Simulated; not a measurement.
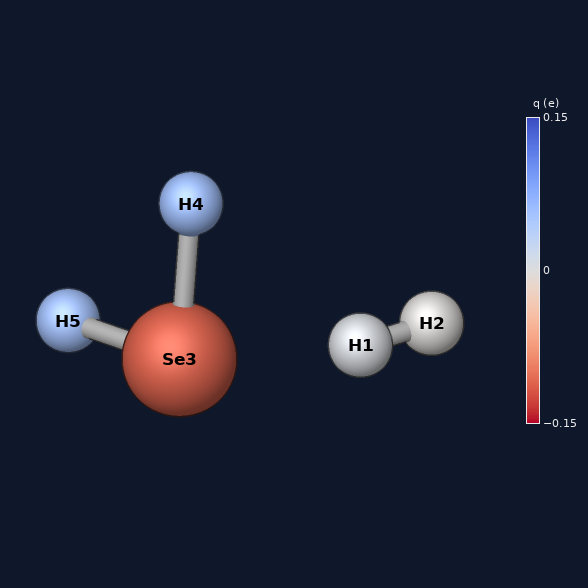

Atoms are coloured by their Mulliken charges. The computed structure is the end point of a PBE-D4/def2-SVP optimisation. No frequency run is at hand to confirm it as a minimum. Properties computed with RKS PBE-D4/def2-SVP.

Give the Mulliken charges atom by atom.

```
atom  value (e)
  H1       0.00
  H2       0.00
 Se3      −0.11
  H4       0.05
  H5       0.05
```

Mulliken values depend strongly on the basis set and can even reverse the polarity of a bond.

The run behind this (5 atoms in its input) took 2.8 s on 2 threads (processor not recorded). The program was a development build.
